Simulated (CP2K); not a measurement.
**SiN2H6 (SMILES NN[SiH3]) at 3 levels**

Aim: a comparison of 3 runs (BLYP-D3(BJ)/DZVP-MOLOPT-SR-GTH, PBE/DZVP-MOLOPT-SR-GTH, PBE0/TZV2P-MOLOPT-PBE0-GTH) of SiN2H6. 

Program for the calculation: CP2K 2026.2.

### Step 1. Starting point

The species is SiN2H6 (9 atoms), meant as a singlet with charge 0. As SMILES, `NN[SiH3]`. The shape is that of a PBE0-D4/def2-TZVP optimisation. This is one conformer, not always the lowest.

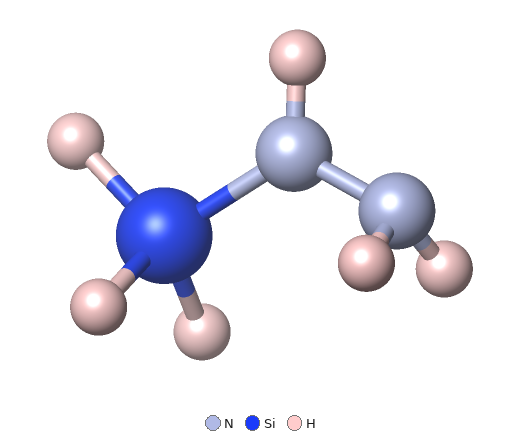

The structure, seen from a chosen angle (nitrogen light blue, silicon blue, hydrogen pink).

### Step 2. The energy at BLYP-D3(BJ)/DZVP-MOLOPT-SR-GTH (core potential) (run 1)

Input file mol.inp:

```
&FORCE_EVAL
  METHOD QUICKSTEP
  &DFT
    BASIS_SET_FILE_NAME BASIS_MOLOPT
    POTENTIAL_FILE_NAME GTH_POTENTIALS
    CHARGE 0
    MULTIPLICITY 1
    &QS
      METHOD GPW
      EPS_DEFAULT 1.0E-10
    &END
    &MGRID
      CUTOFF 400
      REL_CUTOFF 50
      NGRIDS 4
    &END
    &POISSON
      PERIODIC NONE
      POISSON_SOLVER WAVELET
    &END
    &SCF
      SCF_GUESS ATOMIC
      EPS_SCF 1.0E-06
      MAX_SCF 80
      ADDED_MOS 10
      &DIAGONALIZATION
        ALGORITHM STANDARD
      &END
      &MIXING
        METHOD BROYDEN_MIXING
        ALPHA 0.3
        NBUFFER 8
      &END
    &END
    &XC
      &XC_FUNCTIONAL BLYP
      &END
      &VDW_POTENTIAL
        POTENTIAL_TYPE PAIR_POTENTIAL
        &PAIR_POTENTIAL
          TYPE DFTD3(BJ)
          PARAMETER_FILE_NAME dftd3.dat
          REFERENCE_FUNCTIONAL BLYP
          R_CUTOFF 15
        &END
      &END
    &END
    &PRINT
      &MOMENTS
        PERIODIC F
        REFERENCE COM
        MAX_MOMENT 1
      &END
      &MO ON
        ENERGIES T
        OCCUPATION_NUMBERS T
        NDIGITS 6
        &EACH
          QS_SCF 0
        &END
        ADD_LAST NUMERIC
      &END
      &HIRSHFELD OFF
      &END
    &END
  &END
  &SUBSYS
    &CELL
      ABC [angstrom] 14 14 14
      PERIODIC NONE
    &END
    &COORD
      N     -0.558800     0.925000    -1.203100
      N     -0.285500     0.708200     0.159700
      Si     0.408400    -0.736600     0.767500
      H      0.267900     0.761300    -1.767500
      H     -1.290500     0.297600    -1.515600
      H     -0.377500     1.549300     0.701800
      H      1.729200    -1.040000     0.139600
      H     -0.469800    -1.907300     0.484500
      H      0.576500    -0.557300     2.233000
    &END
    &TOPOLOGY
      &CENTER_COORDINATES
      &END
    &END
    &KIND N
      BASIS_SET DZVP-MOLOPT-SR-GTH-q5
      POTENTIAL GTH-BLYP-q5
    &END
    &KIND Si
      BASIS_SET DZVP-MOLOPT-SR-GTH-q4
      POTENTIAL GTH-BLYP-q4
    &END
    &KIND H
      BASIS_SET DZVP-MOLOPT-SR-GTH-q1
      POTENTIAL GTH-BLYP-q1
    &END
  &END
&END

&GLOBAL
  PROJECT_NAME mol
  RUN_TYPE ENERGY
  PRINT_LEVEL MEDIUM
&END
```

The run is started by

```console
$ OMP_NUM_THREADS=1 cp2k.psmp -i mol.inp > mol.out 2>&1
```

The log of the run:

```text
CP2K| version string:                                       CP2K version 2026.2
[...]
 GLOBAL| Method name                                                        CP2K
[...]
 GLOBAL| Run type                                                         ENERGY
[...]
 DFT| Spin restricted Kohn-Sham (RKS) calculation                            RKS
 DFT| Multiplicity                                                             1
[...]
 DFT| Charge                                                                   0
[...]
 FUNCTIONAL| BECKE88:
 FUNCTIONAL| LYP:
[...]
 QS| Method:                                                                 GPW
[...]
 QS| Density cutoff [a.u.]:                                                200.0
[...]
 QS| Relative density cutoff [a.u.]:                                        25.0
[...]
                             - Atoms:                                          9
[...]
                             - Spherical basis functions:                     69
[...]
 Number of electrons:                                                         20
[...]
     1 NoMix/Diag. 0.30E+00    5.3     1.17137112       -26.5949237081 -2.66E+01
[...]
    22 Broy./Diag. 0.30E+00    5.2     0.00000021       -27.2849732714 -2.14E-06
  *** SCF run converged in    22 steps ***
[...]
  Overlap energy of the core charge distribution:               0.00000030656911
  Self energy of the core charge distribution:                -68.58364495448164
  Core Hamiltonian energy:                                     20.14379674704470
  Hartree energy:                                              29.57199648135577
  Exchange-correlation energy:                                 -8.40538755478118
  Dispersion energy:                                           -0.01173429715400
  Total energy:                                               -27.28497327144725
[...]
                     Mulliken Population Analysis
 #  Atom  Element  Kind  Atomic population                           Net charge
       1     N        1          5.180253                             -0.180253
       2     N        1          5.209280                             -0.209280
       3     Si       2          4.041963                             -0.041963
       4     H        3          0.893887                              0.106113
       5     H        3          0.890862                              0.109138
       6     H        3          0.882119                              0.117881
       7     H        3          0.968137                              0.031863
       8     H        3          0.967182                              0.032818
       9     H        3          0.966318                              0.033682
 # Total charge                             20.000000                 -0.000000
[...]
  Dipole moment [Debye]
    X=  0.1703360E+00 Y= -0.3072365E+00 Z= -0.3162081E+00  Total=      0.4726480
 ENERGY| Total FORCE_EVAL ( QS ) energy [hartree]            -27.284973271447246
[...]
```

Run time: 1.9 min. Hardware: 1 thread of Intel Xeon 6975P-C (Granite Rapids), shared host; peak memory 3.8 GiB.

### Step 3. A single-point energy at PBE/DZVP-MOLOPT-SR-GTH (core potential) (run 2)

Input file calc.inp:

```
&GLOBAL
 PROJECT calc
 RUN_TYPE ENERGY
 PRINT_LEVEL MEDIUM
&END
&FORCE_EVAL
 METHOD Quickstep
 &DFT
  BASIS_SET_FILE_NAME BASIS_MOLOPT
  POTENTIAL_FILE_NAME GTH_POTENTIALS
  &QS
   METHOD GPW
   EPS_DEFAULT 1.0E-10
  &END
  &MGRID
   CUTOFF 400
   REL_CUTOFF 50
   NGRIDS 4
  &END
  &POISSON
   PERIODIC NONE
   POISSON_SOLVER WAVELET
  &END
  ! SCF settings
  &SCF
   SCF_GUESS ATOMIC
   EPS_SCF 1.0E-06
   MAX_SCF 30
   &OT
    MINIMIZER DIIS
    PRECONDITIONER FULL_SINGLE_INVERSE
   &END
   &OUTER_SCF
    EPS_SCF 1.0E-06
    MAX_SCF 10
   &END
  &END
  &XC
   &XC_FUNCTIONAL PBE
   &END
  &END
  ! extra output
  &PRINT
   &MOMENTS
    PERIODIC F
    REFERENCE COM
    MAX_MOMENT 1
   &END
   &MO_CUBES
    NLUMO 5
    NHOMO -1
    WRITE_CUBE F
   &END
   &HIRSHFELD OFF
   &END
  &END
 &END
 &SUBSYS
  &CELL
   ABC 14 14 14
   PERIODIC NONE
  &END
  &COORD
   N      6.221850     8.104000     5.564150
   N      6.495150     7.887200     6.926950
   Si     7.189050     6.442400     7.534750
   H      7.048550     7.940300     4.999750
   H      5.490150     7.476600     5.251650
   H      6.403150     8.728300     7.469050
   H      8.509850     6.139000     6.906850
   H      6.310850     5.271700     7.251750
   H      7.357150     6.621700     9.000250
  &END
  &KIND N
   BASIS_SET DZVP-MOLOPT-SR-GTH-q5
   POTENTIAL GTH-PBE-q5
  &END
  &KIND Si
   BASIS_SET DZVP-MOLOPT-SR-GTH-q4
   POTENTIAL GTH-PBE-q4
  &END
  &KIND H
   BASIS_SET DZVP-MOLOPT-SR-GTH-q1
   POTENTIAL GTH-PBE-q1
  &END
 &END
&END
```

The run is started by

```console
$ OMP_NUM_THREADS=1 cp2k.psmp -i calc.inp > calc.out 2>&1
```

The log of the run (excerpt; [...] marks lines left out):

```text
CP2K| version string:                                       CP2K version 2026.2
[...]
 GLOBAL| Method name                                                        CP2K
[...]
 GLOBAL| Run type                                                         ENERGY
[...]
 DFT| Spin restricted Kohn-Sham (RKS) calculation                            RKS
 DFT| Multiplicity                                                             1
[...]
 DFT| Charge                                                                   0
[...]
 FUNCTIONAL| PBE:
 QS| Method:                                                                 GPW
[...]
 QS| Density cutoff [a.u.]:                                                200.0
[...]
 QS| Relative density cutoff [a.u.]:                                        25.0
[...]
                             - Atoms:                                          9
[...]
                             - Spherical basis functions:                     69
[...]
 Number of electrons:                                                         20
[...]
     1 OT DIIS     0.80E-01    5.5     0.16483298       -24.6682977591 -2.47E+01
[...]
     8 OT DIIS     0.80E-01    4.3     0.00000064       -27.3353233823 -2.45E-10
  *** SCF run converged in     8 steps ***
[...]
  Overlap energy of the core charge distribution:               0.00000032624426
  Self energy of the core charge distribution:                -68.42207386084816
  Core Hamiltonian energy:                                     20.03261088442150
  Hartree energy:                                              29.50901905235103
  Exchange-correlation energy:                                 -8.45487978444909
  Total energy:                                               -27.33532338228045
[...]
                     Mulliken Population Analysis
 #  Atom  Element  Kind  Atomic population                           Net charge
       1     N        1          5.179544                             -0.179544
       2     N        1          5.217549                             -0.217549
       3     Si       2          4.111729                             -0.111729
       4     H        3          0.890250                              0.109750
[...]
  Dipole moment [Debye]
    X=  0.1684829E+00 Y= -0.3106496E+00 Z= -0.3380937E+00  Total=      0.4890777
[...]
 HOMO - LUMO gap [eV] :    5.666134
 ENERGY| Total FORCE_EVAL ( QS ) energy [hartree]            -27.335323382280450
[...]
```

Run time: 2.8 min. Hardware: 1 thread of Intel Xeon 6975P-C (Granite Rapids), shared host; peak memory 1.9 GiB.

### Step 4. The energy at PBE0/TZV2P-MOLOPT-PBE0-GTH (core potential) (run 3)

Input file molecule.xyz:

```xyz
9

N     -0.558800     0.925000    -1.203100
N     -0.285500     0.708200     0.159700
Si     0.408400    -0.736600     0.767500
H      0.267900     0.761300    -1.767500
H     -1.290500     0.297600    -1.515600
H     -0.377500     1.549300     0.701800
H      1.729200    -1.040000     0.139600
H     -0.469800    -1.907300     0.484500
H      0.576500    -0.557300     2.233000
```

Input file qs.inp:

```
&GLOBAL
 PROJECT qs
 RUN_TYPE ENERGY
 PRINT_LEVEL MEDIUM
&END GLOBAL

&FORCE_EVAL
 METHOD Quickstep
 &DFT
  BASIS_SET_FILE_NAME BASIS_MOLOPT_UZH
  BASIS_SET_FILE_NAME BASIS_ADMM_UZH
  POTENTIAL_FILE_NAME POTENTIAL_UZH
  &QS
   METHOD GPW
   EPS_DEFAULT 1.0E-10
  &END QS
  &MGRID
   CUTOFF 400
   REL_CUTOFF 50
   NGRIDS 4
  &END MGRID
  &POISSON
   PERIODIC NONE
   POISSON_SOLVER WAVELET
  &END POISSON
  &SCF
   SCF_GUESS ATOMIC
   EPS_SCF 1.0E-06
   MAX_SCF 80
   ADDED_MOS 10
   &DIAGONALIZATION
    ALGORITHM STANDARD
   &END DIAGONALIZATION
   &MIXING
    METHOD DIRECT_P_MIXING
    ALPHA 0.4
   &END MIXING
  &END SCF
  &XC
   &XC_FUNCTIONAL
    &PBE
     SCALE_X 0.75
     SCALE_C 1.0
    &END PBE
   &END XC_FUNCTIONAL
   &HF
    FRACTION 0.25
    &SCREENING
     EPS_SCHWARZ 1.0E-09
    &END SCREENING
    &MEMORY
     MAX_MEMORY 1050
    &END MEMORY
   &END HF
  &END XC
  &AUXILIARY_DENSITY_MATRIX_METHOD
   ADMM_TYPE ADMMS
   EXCH_CORRECTION_FUNC PBEX
  &END AUXILIARY_DENSITY_MATRIX_METHOD
  &PRINT
   &MOMENTS
    PERIODIC F
    REFERENCE COM
    MAX_MOMENT 1
   &END MOMENTS
   &MO ON
    ENERGIES T
    OCCUPATION_NUMBERS T
    NDIGITS 6
    &EACH
     QS_SCF 0
    &END EACH
    ADD_LAST NUMERIC
   &END MO
   &HIRSHFELD OFF
   &END HIRSHFELD
  &END PRINT
 &END DFT
 &SUBSYS
  &CELL
   ABC 14 14 14
   PERIODIC NONE
  &END CELL
  &TOPOLOGY
   COORD_FILE_NAME molecule.xyz
   COORD_FILE_FORMAT XYZ
   &CENTER_COORDINATES
   &END CENTER_COORDINATES
  &END TOPOLOGY
  &KIND N
   BASIS_SET ORB TZV2P-MOLOPT-PBE0-GTH-q5
   BASIS_SET AUX_FIT admm-tzp-q5
   POTENTIAL GTH-PBE0-q5
  &END KIND
  &KIND Si
   BASIS_SET ORB TZV2P-MOLOPT-PBE0-GTH-q4
   BASIS_SET AUX_FIT admm-tzp-q4
   POTENTIAL GTH-PBE0-q4
  &END KIND
  &KIND H
   BASIS_SET ORB TZV2P-MOLOPT-PBE0-GTH-q1
   BASIS_SET AUX_FIT admm-tzp-q1
   POTENTIAL GTH-PBE0-q1
  &END KIND
 &END SUBSYS
&END FORCE_EVAL
```

The run is started by

```console
$ OMP_NUM_THREADS=1 cp2k.psmp -i qs.inp -o qs.out
```

The log of the run (excerpt; [...] marks lines left out):

```text
CP2K| version string:                                       CP2K version 2026.2
[...]
 GLOBAL| Method name                                                        CP2K
[...]
 GLOBAL| Run type                                                         ENERGY
[...]
 DFT| Spin restricted Kohn-Sham (RKS) calculation                            RKS
 DFT| Multiplicity                                                             1
[...]
 DFT| Charge                                                                   0
[...]
 FUNCTIONAL| PBE:
 QS| Method:                                                                 GPW
[...]
 QS| Density cutoff [a.u.]:                                                200.0
[...]
 QS| Relative density cutoff [a.u.]:                                        25.0
[...]
                             - Atoms:                                          9
[...]
                             - Spherical basis functions:                    171
[...]
 Number of electrons:                                                         20
[...]
     1 P_Mix/Diag. 0.40E+00    9.5     2.05837070       -24.9297010645 -2.49E+01
[...]
    15 DIIS/Diag.  0.13E-05    7.3     0.00000094       -27.3406528334 -3.20E-12
  *** SCF run converged in    15 steps ***
[...]
  Overlap energy of the core charge distribution:               0.00000035364726
  Self energy of the core charge distribution:                -68.21767341956273
  Core Hamiltonian energy:                                     19.89298001759098
  Hartree energy:                                              29.42465083562465
  Exchange-correlation energy:                                 -6.49347032635297
  Hartree-Fock Exchange energy:                                -1.94714029431195
  Total energy:                                               -27.34065283336475
[...]
                     Mulliken Population Analysis
 #  Atom  Element  Kind  Atomic population                           Net charge
       1     N        1          5.137611                             -0.137611
       2     N        1          5.319073                             -0.319073
       3     Si       2          3.602849                              0.397151
[...]
  Dipole moment [Debye]
    X=  0.1344892E+00 Y= -0.2263942E+00 Z= -0.3221065E+00  Total=      0.4160460
 ENERGY| Total FORCE_EVAL ( QS ) energy [hartree]            -27.340652833364754
[...]
```

Wall time 1.9 min (1 thread of Intel Xeon 6975P-C (Granite Rapids), shared host); peak memory 2.4 GiB.

### Step 5. Overview of the runs

| run | level | core potential | iteration cap | energy (Eh) | dipole moment (D) | HOMO energy (eV) | LUMO energy (eV) | wall time |
| --- | --- | --- | --- | --- | --- | --- | --- | --- |
| 1 | BLYP-D3(BJ)/DZVP-MOLOPT-SR-GTH (core potential) | GTH-BLYP | 80 | -27.284973 | 0.47 | -5.46 | 0.29 | 1.9 min |
| 2 | PBE/DZVP-MOLOPT-SR-GTH (core potential) | GTH-PBE | 30 | -27.335323 | 0.49 | -5.57 | 0.09 | 2.8 min |
| 3 | PBE0/TZV2P-MOLOPT-PBE0-GTH (core potential) | GTH-PBE0 | 80 | -27.340653 | 0.42 | -6.99 | 0.49 | 1.9 min |

### Step 6. Outcome

| quantity | value |
| --- | --- |
| run 3: total energy | -27.34065 Eh |
| run 3: dipole moment | 0.42 D |
| run 3: HOMO energy | -6.99 eV |
| run 3: LUMO energy | 0.49 eV |
| run 3: HOMO–LUMO gap | 7.48 eV |

The dipole moment (its size) runs from 0.42 D (PBE0/TZV2P-MOLOPT-PBE0-GTH) to 0.49 D (PBE/DZVP-MOLOPT-SR-GTH). The two ends differ in method and basis. The HOMO–LUMO gap runs from 5.67 eV (PBE/DZVP-MOLOPT-SR-GTH) to 7.48 eV (PBE0/TZV2P-MOLOPT-PBE0-GTH). Totals of different functionals can't be ranked against each other. All runs together took 6.7 min, the longest 2.8 min.
